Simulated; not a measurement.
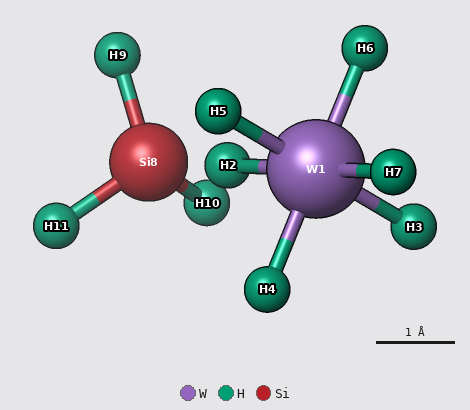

**Figure 1.** The starting structure (ball-and-stick view, seen at a tilt; atoms are numbered from 1 in the order of the input). Sticks mark near contacts.

# WSiH9: geometry relaxation

System: WSiH9, multiplicity 2.
Method: UKS r2SCAN/def2-SVP.

The input holds or restrains some coordinates. It belongs to a series of runs on one base structure; here: pulled along the bonds that form and break, towards end B. Figures and captions count atoms from 1; the log counts them from 0 in places.

## The program's output
```
The last accepted step is kept in [file] (removed where the run ends without a failure and the disk answers)
Engine: dft, aarch64-unknown-linux-gnu
Functional definition: r2SCAN
  parameter k0 = 0.174
  parameter k1 = 0.065
  parameter a1 = 4.9479
  exchange = r2scan_x(k0 = k0, k1 = k1, a1 = a1)
  correlation = r2scan_c
1025 factors; their error is unknown
mean field evaluation 1: about -9836.6371 eV, gradient 1.7e1 eV
mean field evaluation 2: about -9794.4525 eV, gradient 7.6e1 eV
mean field evaluation 4: about -9838.3330 eV, gradient 5.6e0 eV
mean field evaluation 8: about -9838.3330 eV, gradient 5.6e0 eV
mean field evaluation 16: about -9838.9133 eV, gradient 1.3e-1 eV
mean field evaluation 32: about -9838.9441 eV, gradient 2.1e-2 eV
mean field evaluation 64: about -9838.5516 eV, gradient 4.7e0 eV
mean field evaluation 96: about -9838.9265 eV, gradient 2.7e-1 eV
mean field evaluation 128: about -9838.5918 eV, gradient 1.6e0 eV
mean field evaluation 160: about -9838.9443 eV, gradient 2.2e-2 eV
mean field evaluation 192: about -9838.8812 eV, gradient 2.2e-1 eV
mean field evaluation 224: about -9833.4290 eV, gradient 1.8e1 eV
mean field evaluation 256: about -9838.9228 eV, gradient 1.5e0 eV
mean field evaluation 288: about -9838.9434 eV, gradient 1.1e-1 eV
mean field evaluation 320: about -9838.9427 eV, gradient 9.4e-2 eV
mean field -9838.94427434 eV, -361.5745330061 hartree, gradient 1.2e-8 eV, S^2 1.417669; 20 other end points of the search recorded, 0 dependent functions left out
the calculation of the forces begins
reference -9838.94430027 eV, -361.5745339588 hartree; 19, 18 occupied and 76, 77 virtual orbitals, 1025 factors
relax step   1: F+E_penalty+E_count = -9838.94427434 eV  Δ(F+E_penalty+E_count) = +0.000e0 eV  max|allowed force component| = 3.375e0 eV/Å  E_restraint = 14.88750000 eV  max|allowed force component, restraints' pulls added| = 4.006e1 eV/Å  Δτ_max = 0.0000 Å  (1585 SCF iters, accepted)
  distance H 1 - Si 7 = 1.7600 Å
  distance W 0 - H 1 = 1.9700 Å
these checks for a lower state are left out or cut short: starts, cluster_reference, orbital_swaps, neighbouring_geometries, increment
1025 factors; their error is unknown
mean field evaluation 352: about -9840.1581 eV, gradient 9.2e-4 eV
mean field -9840.15811679 eV, -361.6191408934 hartree, gradient 1.0e-5 eV, S^2 1.452026; 0 other end points of the search recorded, 0 dependent functions left out
the calculation of the forces begins
reference -9840.15814205 eV, -361.6191418214 hartree; 19, 18 occupied and 76, 77 virtual orbitals, 1025 factors
relax step   2: F+E_penalty+E_count = -9840.15811679 eV  Δ(F+E_penalty+E_count) = -1.214e0 eV  max|allowed force component| = 3.332e0 eV/Å  E_restraint = 5.14824853 eV  max|allowed force component, restraints' pulls added| = 2.037e1 eV/Å  Δτ_max = 0.1949 Å  (86 SCF iters, accepted)
  distance H 1 - Si 7 = 1.5407 Å
  distance W 0 - H 1 = 2.3397 Å
these checks for a lower state are left out or cut short: starts, cluster_reference, orbital_swaps, neighbouring_geometries, increment
1025 factors; their error is unknown
mean field -9841.01053773 eV, -361.6504667849 hartree, gradient 1.9e-5 eV, S^2 0.894023; 0 other end points of the search recorded, 0 dependent functions left out
the calculation of the forces begins
reference -9841.01056252 eV, -361.6504676960 hartree; 19, 18 occupied and 76, 77 virtual orbitals, 1025 factors
relax step   3: F+E_penalty+E_count = -9841.01053773 eV  Δ(F+E_penalty+E_count) = -8.524e-1 eV  max|allowed force component| = 6.501e0 eV/Å  E_restraint = 1.04272504 eV  max|allowed force component, restraints' pulls added| = 6.501e0 eV/Å  Δτ_max = 0.1945 Å  (54 SCF iters, accepted)
  distance H 1 - Si 7 = 1.4308 Å
  distance W 0 - H 1 = 2.6580 Å
these checks for a lower state are left out or cut short: starts, cluster_reference, orbital_swaps, neighbouring_geometries, increment
1025 factors; their error is unknown
mean field -9842.12985452 eV, -361.6916009185 hartree, gradient 3.1e-5 eV, S^2 0.790878; 0 other end points of the search recorded, 0 dependent functions left out
the calculation of the forces begins
reference -9842.12987815 eV, -361.6916017868 hartree; 19, 18 occupied and 76, 77 virtual orbitals, 1025 factors
relax step   4: F+E_penalty+E_count = -9842.12985452 eV  Δ(F+E_penalty+E_count) = -1.119e0 eV  max|allowed force component| = 4.643e0 eV/Å  E_restraint = 0.08888314 eV  max|allowed force component, restraints' pulls added| = 4.643e0 eV/Å  Δτ_max = 0.1947 Å  (48 SCF iters, accepted)
  distance H 1 - Si 7 = 1.4349 Å
  distance W 0 - H 1 = 2.8472 Å
these checks for a lower state are left out or cut short: starts, cluster_reference, orbital_swaps, neighbouring_geometries, increment
1025 factors; their error is unknown
mean field evaluation 384: about -9843.0022 eV, gradient 7.9e-4 eV
mean field -9843.00222486 eV, -361.7236599371 hartree, gradient 2.2e-5 eV, S^2 0.771668; 0 other end points of the search recorded, 0 dependent functions left out
the calculation of the forces begins
reference -9843.00224662 eV, -361.7236607368 hartree; 19, 18 occupied and 76, 77 virtual orbitals, 1025 factors
relax step   5: F+E_penalty+E_count = -9843.00222486 eV  Δ(F+E_penalty+E_count) = -8.724e-1 eV  max|allowed force component| = 2.052e0 eV/Å  E_restraint = 0.00228813 eV  max|allowed force component, restraints' pulls added| = 2.400e0 eV/Å  Δτ_max = 0.1962 Å  (42 SCF iters, accepted)
  distance H 1 - Si 7 = 1.4558 Å
  distance W 0 - H 1 = 2.9316 Å
these checks for a lower state are left out or cut short: starts, cluster_reference, orbital_swaps, neighbouring_geometries, increment
1025 factors; their error is unknown
mean field -9843.20967444 eV, -361.7312835687 hartree, gradient 1.6e-5 eV, S^2 0.768587; 0 other end points of the search recorded, 0 dependent functions left out
the calculation of the forces begins
reference -9843.20969529 eV, -361.7312843349 hartree; 19, 18 occupied and 76, 77 virtual orbitals, 1025 factors
relax step   6: F+E_penalty+E_count = -9843.20967444 eV  Δ(F+E_penalty+E_count) = -2.074e-1 eV  max|allowed force component| = 6.008e-1 eV/Å  E_restraint = 0.00422966 eV  max|allowed force component, restraints' pulls added| = 9.816e-1 eV/Å  Δτ_max = 0.1175 Å  (41 SCF iters, accepted)
  distance H 1 - Si 7 = 1.4710 Å
  distance W 0 - H 1 = 2.9327 Å
these checks for a lower state are left out or cut short: starts, cluster_reference, orbital_swaps, neighbouring_geometries, increment
1025 factors; their error is unknown
mean field -9843.21648825 eV, -361.7315339715 hartree, gradient 1.3e-5 eV, S^2 0.768297; 0 other end points of the search recorded, 0 dependent functions left out
the calculation of the forces begins
reference -9843.21650901 eV, -361.7315347342 hartree; 19, 18 occupied and 76, 77 virtual orbitals, 1025 factors
relax step   7: F+E_penalty+E_count = -9843.21648825 eV  Δ(F+E_penalty+E_count) = -6.814e-3 eV  max|allowed force component| = 5.249e-1 eV/Å  E_restraint = 0.00237118 eV  max|allowed force component, restraints' pulls added| = 1.077e-1 eV/Å  Δτ_max = 0.0156 Å  (36 SCF iters, accepted)
  distance H 1 - Si 7 = 1.4722 Å
  distance W 0 - H 1 = 2.9168 Å
1025 factors; their error is unknown
mean field evaluation 416: about -9843.2165 eV, gradient 4.1e-3 eV
```

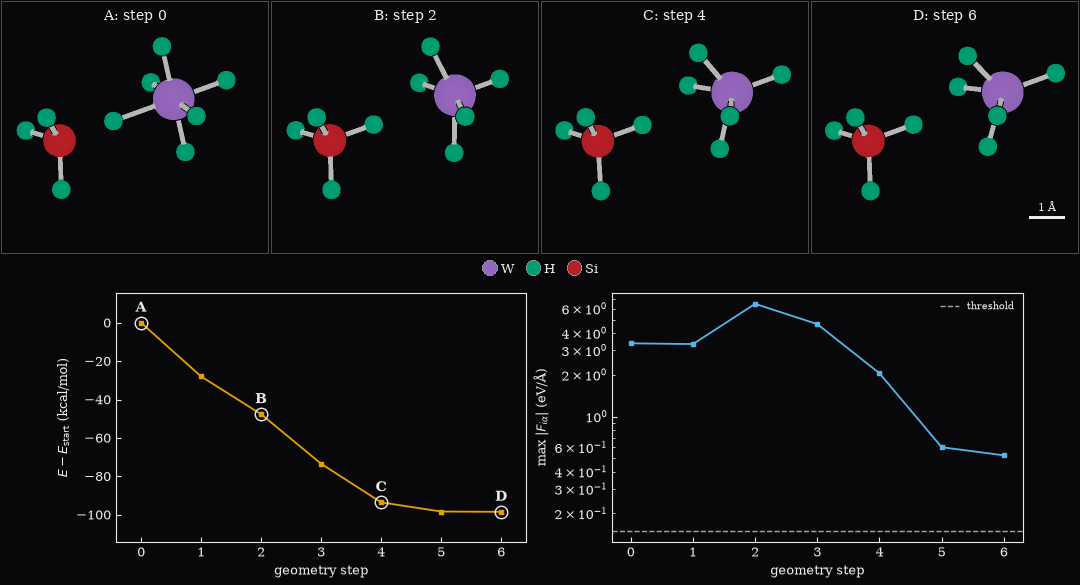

**Figure 2.** Frames of the restrained relaxation (ball-and-stick view, seen at a tilt) above the curves, on which the letters mark them (the first geometry is step 0 here and step 1 in the log).

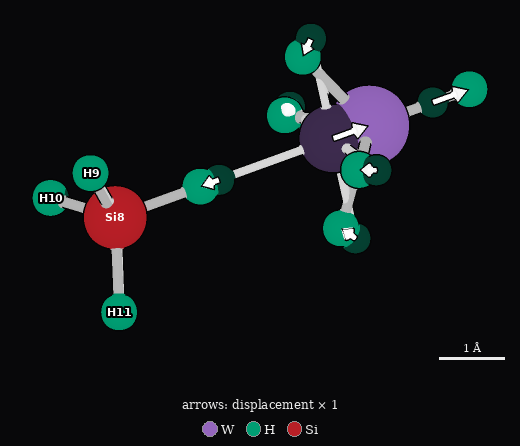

**Figure 3.** Start (faint) and end (solid) with the displacements as white arrows, at true length (ball-and-stick view, seen at a tilt). The two geometries are laid on each other by the best rigid fit. The largest move after the best rigid fit is that of H7, 0.63 Å. By element the largest moves are H 0.63 Å, W 0.62 Å, Si 0.04 Å. Distances before and after: W1–H2 1.970 → 2.917 Å, H2–Si8 1.760 → 1.472 Å, Si8–H10 1.460 → 1.491 Å, W1–H3 1.720 → 1.689 Å. Bonds break: W1–H2 (1.97 → 2.92 Å). Among the angles that change: H3–W1–H5 180.0° → 122.2°, H3–W1–H7 90.0° → 118.9°, H3–W1–H4 90.0° → 76.3°. After 6 geometry steps the energy has fallen by 98.5 kcal/mol. Largest force component: 3.4 eV/Å at the start, 0.52 eV/Å at the end. (Atoms are counted from 1 in the order of the input.)

```
mean field -9843.21648825 eV, -361.7315339715 hartree, gradient 1.6e-5 eV, S^2 0.768297; 1 other end points of the search recorded, 0 dependent functions left out
the calculation of the forces begins
reference -9843.21650901 eV, -361.7315347342 hartree; 19, 18 occupied and 76, 77 virtual orbitals, 1025 factors
Total energy: -9843.21650901 eV, -361.7315347342 hartree
Atom 0 at    -0.001393    -0.000114    -0.622996 Å, force     0.002194     0.000364     0.202699 eV/Å
Atom 1 at     0.000285     0.000107     2.293837 Å, force     0.000018     0.000060    -0.524928 eV/Å
Atom 2 at     1.477526     0.000676     0.193800 Å, force     0.014620    -0.000643    -0.013731 eV/Å
Atom 3 at     0.003614     1.478941     0.193727 Å, force     0.001032     0.016762    -0.013117 eV/Å
Atom 4 at    -1.480586    -0.000237     0.193703 Å, force    -0.019420     0.000926    -0.012210 eV/Å
Atom 5 at     0.002678    -1.479168     0.193755 Å, force     0.002586    -0.017273    -0.012880 eV/Å
Atom 6 at    -0.001249    -0.000103    -2.353330 Å, force    -0.000504    -0.000077    -0.013402 eV/Å
Atom 7 at    -0.000160    -0.000011     3.766005 Å, force    -0.000334    -0.000041     0.381774 eV/Å
Atom 8 at    -0.760770    -1.184513     4.257653 Å, force    -0.003497    -0.005466     0.001845 eV/Å
Atom 9 at     1.405776    -0.066401     4.258175 Å, force     0.006484    -0.000449     0.002087 eV/Å
Atom 10 at    -0.645722     1.250823     4.257872 Å, force    -0.003179     0.005838     0.001863 eV/Å
Dipole moment:    -0.000758    -0.000050    -0.233453 e Å
```

## Trajectory as extended XYZ (Å, eV, eV/Å), 7 frames, from step=1 to step=7
```
11
Properties=species:S:1:pos:R:3:forces:R:3 step=1 energy=-9838.94427
W     0.0000    0.0000    0.0000   -0.0283   0.0016  -3.3749
H     0.0000    0.0000    1.9700    0.0008   0.0003   2.5583
H     1.7200    0.0000    0.0000    1.6230  -0.2613   0.7546
H     0.0000    1.7200    0.0000   -0.2441   1.6240   0.7554
H    -1.7200    0.0000    0.0000   -1.6262   0.2598   0.7578
H     0.0000   -1.7200    0.0000    0.2770  -1.6251   0.7567
H     0.0000    0.0000   -1.7200   -0.0003   0.0009   0.1454
Si    0.0000    0.0000    3.7300   -0.0014   0.0004  -1.9857
H    -0.7436   -1.1581    4.2174   -0.3117  -0.4854  -0.1226
H     1.3747   -0.0649    4.2174    0.5764  -0.0277  -0.1224
H    -0.6311    1.2230    4.2174   -0.2651   0.5125  -0.1226
11
Properties=species:S:1:pos:R:3:forces:R:3 step=2 energy=-9840.15812
W    -0.0002    0.0000   -0.1748   -0.0120  -0.0001  -2.9603
H     0.0000    0.0000    2.1649    0.0006   0.0001   0.3871
H     1.7346   -0.0025    0.0059    0.5217  -0.0008   1.6466
H    -0.0024    1.7346    0.0059    0.0087   0.5247   1.6473
H    -1.7347    0.0025    0.0059   -0.5277   0.0009   1.6485
H     0.0027   -1.7346    0.0059    0.0104  -0.5247   1.6476
H     0.0000    0.0000   -1.7320   -0.0002   0.0000  -3.3315
Si    0.0000    0.0000    3.7057   -0.0010  -0.0007  -0.4481
H    -0.7453   -1.1608    4.2149   -0.2124  -0.3305  -0.0793
H     1.3779   -0.0651    4.2149    0.3928  -0.0187  -0.0789
H    -0.6326    1.2258    4.2149   -0.1808   0.3496  -0.0790
11
Properties=species:S:1:pos:R:3:forces:R:3 step=3 energy=-9841.01054
W    -0.0003    0.0000   -0.3693   -0.0017  -0.0001   1.9428
H     0.0001    0.0000    2.2887    0.0003   0.0001  -1.5409
H     1.7303    0.0006    0.0444   -0.7500  -0.0005   1.2047
H     0.0008    1.7304    0.0444    0.0037  -0.7466   1.2058
H    -1.7305   -0.0006    0.0444    0.7428   0.0010   1.2071
H    -0.0003   -1.7304    0.0444    0.0052   0.7463   1.2060
H     0.0000    0.0000   -1.8320    0.0008   0.0000  -6.5014
Si    0.0000    0.0000    3.7195   -0.0006  -0.0002   1.1180
H    -0.7488   -1.1662    4.2159   -0.1909  -0.2972   0.0525
H     1.3843   -0.0654    4.2159    0.3528  -0.0168   0.0528
H    -0.6355    1.2316    4.2159   -0.1623   0.3140   0.0526
11
Properties=species:S:1:pos:R:3:forces:R:3 step=4 energy=-9842.12985
W    -0.0004    0.0000   -0.5118    0.0013  -0.0001   3.1071
H     0.0001    0.0000    2.3354    0.0002   0.0000  -1.4125
H     1.6755   -0.0019    0.0964   -1.1194   0.0037   0.4356
H    -0.0015    1.6757    0.0965    0.0056  -1.1171   0.4361
H    -1.6759    0.0019    0.0966    1.1145  -0.0034   0.4368
H     0.0023   -1.6757    0.0965   -0.0016   1.1169   0.4362
H     0.0000    0.0000   -2.0267    0.0001   0.0000  -4.6426
Si    0.0000    0.0000    3.7703   -0.0002  -0.0002   0.6933
H    -0.7579   -1.1803    4.2263   -0.1410  -0.2194   0.1699
H     1.4010   -0.0662    4.2263    0.2603  -0.0124   0.1701
H    -0.6432    1.2464    4.2263   -0.1198   0.2318   0.1700
11
Properties=species:S:1:pos:R:3:forces:R:3 step=5 energy=-9843.00223
W    -0.0005    0.0000   -0.6033    0.0008  -0.0002   2.0520
H     0.0001    0.0000    2.3283    0.0001   0.0000  -0.8981
H     1.5623   -0.0034    0.1507   -0.6236   0.0067   0.0022
H    -0.0025    1.5628    0.1507    0.0077  -0.6225   0.0024
H    -1.5634    0.0035    0.1509    0.6214  -0.0064   0.0025
H     0.0044   -1.5629    0.1508   -0.0054   0.6225   0.0023
H    -0.0002    0.0000   -2.2229   -0.0005   0.0000  -1.8988
Si   -0.0001    0.0000    3.7841   -0.0001   0.0000   0.4398
H    -0.7634   -1.1889    4.2476   -0.0253  -0.0393   0.0985
H     1.4112   -0.0667    4.2477    0.0465  -0.0022   0.0987
H    -0.6480    1.2555    4.2476   -0.0216   0.0415   0.0985
11
Properties=species:S:1:pos:R:3:forces:R:3 step=6 energy=-9843.20967
W    -0.0007    0.0000   -0.6296   -0.0016  -0.0003   0.6008
H     0.0000    0.0000    2.3030    0.0001   0.0000  -0.5464
H     1.4887   -0.0027    0.1834   -0.0889   0.0050  -0.0434
H    -0.0010    1.4895    0.1835    0.0060  -0.0887  -0.0434
H    -1.4904    0.0029    0.1835    0.0885  -0.0047  -0.0433
H     0.0046   -1.4896    0.1835   -0.0037   0.0887  -0.0434
H    -0.0008    0.0000   -2.3404    0.0000   0.0000  -0.2902
Si   -0.0001    0.0000    3.7740   -0.0001  -0.0001   0.4104
H    -0.7621   -1.1868    4.2637    0.0160   0.0251  -0.0004
H     1.4087   -0.0665    4.2638   -0.0299   0.0014  -0.0003
H    -0.6469    1.2533    4.2637    0.0136  -0.0265  -0.0004
11
Properties=species:S:1:pos:R:3:forces:R:3 step=7 energy=-9843.21649
W    -0.0014   -0.0001   -0.6230    0.0022   0.0004   0.2027
H     0.0003    0.0001    2.2938    0.0000   0.0001  -0.5249
H     1.4775    0.0007    0.1938    0.0146  -0.0006  -0.0137
H     0.0036    1.4789    0.1937    0.0010   0.0168  -0.0131
H    -1.4806   -0.0002    0.1937   -0.0194   0.0009  -0.0122
H     0.0027   -1.4792    0.1938    0.0026  -0.0173  -0.0129
H    -0.0012   -0.0001   -2.3533   -0.0005  -0.0001  -0.0134
Si   -0.0002    0.0000    3.7660   -0.0003   0.0000   0.3818
H    -0.7608   -1.1845    4.2577   -0.0035  -0.0055   0.0018
H     1.4058   -0.0664    4.2582    0.0065  -0.0004   0.0021
H    -0.6457    1.2508    4.2579   -0.0032   0.0058   0.0019
```

This output came from the following input.

## Input file
```yaml
crystal:
  periodic: [false, false, false]
  atoms:
    - { symbol: W, position_ang: [0.0, 0.0, 0.0] }
    - { symbol: H, position_ang: [0.0, 0.0, 1.97] }
    - { symbol: H, position_ang: [1.72, 0.0, 0.0] }
    - { symbol: H, position_ang: [0.0, 1.72, 0.0] }
    - { symbol: H, position_ang: [-1.72, 0.0, 0.0] }
    - { symbol: H, position_ang: [0.0, -1.72, 0.0] }
    - { symbol: H, position_ang: [0.0, 0.0, -1.72] }
    - { symbol: Si, position_ang: [0.0, 0.0, 3.73] }
    - { symbol: H, position_ang: [-0.7436, -1.1581, 4.2174] }
    - { symbol: H, position_ang: [1.3747, -0.0649, 4.2174] }
    - { symbol: H, position_ang: [-0.6311, 1.223, 4.2174] }
magnetization:
  spin_polarized: true
  initial_magnetization: 1
basis:
  gaussian: { orbitals: def2-SVP }
hamiltonian:
  xc: r2scan
relax:
  f_tol: 0.15
  max_steps: 25
  restrain:
    - { distance: [1, 7], at: 1.46, k: 30.0 }
    - { distance: [0, 1], at: 2.92, k: 30.0 }
```

Command:
```bash
dft run input.yaml --threads 4 --pin off --max-ram 5120MiB --backend cpu --events-out ev --progress --plain --runs-dir out
```

## Results in brief

| quantity | value |
| --- | --- |
| outcome | converged under the restraints of the input |
| total energy | −9843.2165 eV |
| mean-field energy | −9843.2165 eV |
| ⟨S²⟩ | 0.768 |
| largest force (length of the vector) at the end, held atoms and coordinates included | 0.525 eV/Å |
| hardware | 4 threads of Arm Neoverse V2, 24 GiB of memory available, shared host |
| wall time | 2 min (CPU time 7.7 min) |
| peak memory | 0.31 GiB |
